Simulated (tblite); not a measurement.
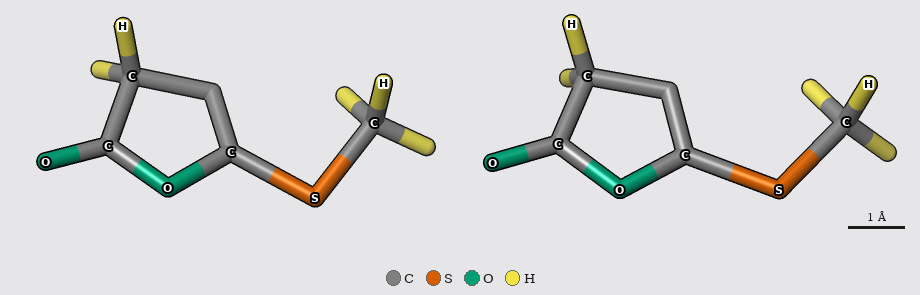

Two geometries of C5H5O2S (multiplicity 2), drawn at one scale. One is the start of a relaxation, the other its converged end. The picture is a stick view, seen at a tilt.

These are results of tblite, GFN2-xTB geometry optimisation, gas phase, not measurements. 

Question: Which of the two is the end point?

Answer: The left one is the relaxed one. The energy falls by 17.5 kcal/mol in 73 geometry steps. The largest move after the best rigid fit is that of an H atom, 0.45 Å. By element the largest moves are H 0.45 Å, C 0.31 Å, O 0.26 Å, S 0.19 Å. Among the contacts that change: C–C 1.470 → 1.540 Å, C–O 1.412 → 1.345 Å, C–S 1.800 → 1.734 Å, C–O 1.251 → 1.193 Å. Bond angles that change, for instance: C–S–C 109.7° → 96.7°, S–C–O 127.0° → 115.9°, C–C–H 106.7° → 114.0°. Cost: 0.46 s on 1 thread of Arm Neoverse V1, with other jobs on the host.
